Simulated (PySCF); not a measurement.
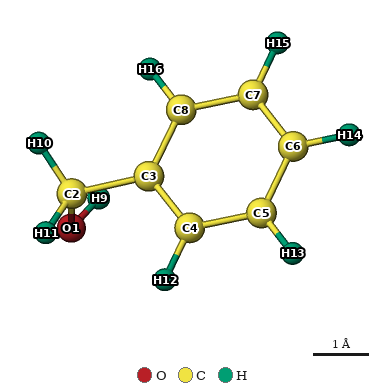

Starting structure of C7H8O. Style: ball-and-stick. Shown at a tilt.

The start comes from GFN2-xTB.

Theory: PBE0-D3(BJ)/def2-SVP geometry optimisation, gas phase (PySCF 2.14.0, density-fitted response routines).

```xyz
16

O    -2.6455   -0.3509   -0.9225
C    -1.9977   -0.4183    0.3334
C    -0.5167   -0.1621    0.2150
C     0.3627   -1.2043   -0.0474
C     1.7137   -0.9575   -0.2150
C     2.1996    0.3361   -0.1255
C     1.3295    1.3814    0.1327
C    -0.0215    1.1334    0.3003
H    -2.4262    0.4917   -1.3360
H    -2.4505    0.3022    1.0311
H    -2.1876   -1.4291    0.7008
H    -0.0181   -2.2122   -0.1199
H     2.3890   -1.7765   -0.4155
H     3.2541    0.5302   -0.2556
H     1.7044    2.3919    0.2053
H    -0.6967    1.9529    0.5074
```

Q: Where does the relaxation end?

A: After 11 geometry steps the energy has fallen by 11.2 kJ/mol. The largest force component goes from 0.74 to 0.015 eV/Å. The largest move after the best rigid fit is that of H9, 1.34 Å. Largest moves by element: H 1.34 Å, O 0.86 Å, C 0.33 Å. Near-neighbour distances that change, for instance: O1–C2 1.415 → 1.400 Å, C4–H12 1.080 → 1.093 Å, C2–H11 1.092 → 1.104 Å, C3–C4 1.389 → 1.399 Å. Bond angles that change, for instance: H10–C2–H11 108.7° → 106.1°, O1–C2–H10 110.1° → 112.2°. Among other motions, torsion angles change about C2–C3 by about 60°.

Final geometry:

```xyz
16

O    -2.5727   -1.1385   -0.5964
C    -2.0338   -0.2190    0.3109
C    -0.5461   -0.0137    0.1591
C     0.2593   -1.0504   -0.3235
C     1.6367   -0.8792   -0.4450
C     2.2283    0.3298   -0.0814
C     1.4321    1.3684    0.4002
C     0.0540    1.1978    0.5153
H    -2.3456   -0.8396   -1.4841
H    -2.5440    0.7640    0.2638
H    -2.2445   -0.6254    1.3153
H    -0.2131   -1.9942   -0.6063
H     2.2538   -1.6975   -0.8246
H     3.3083    0.4646   -0.1777
H     1.8868    2.3218    0.6804
H    -0.5673    2.0202    0.8826
```

The end point in the same view:

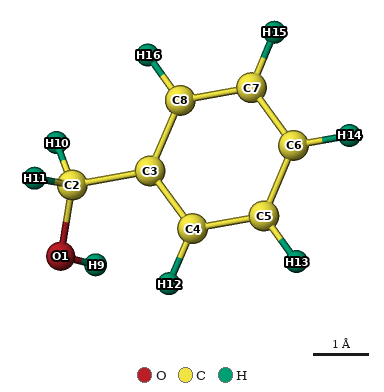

The PBE0-D3(BJ)/def2-SVP geometry optimisation behind this (16 atoms in its input) took 3.2 min of wall time on one thread (processor not recorded).
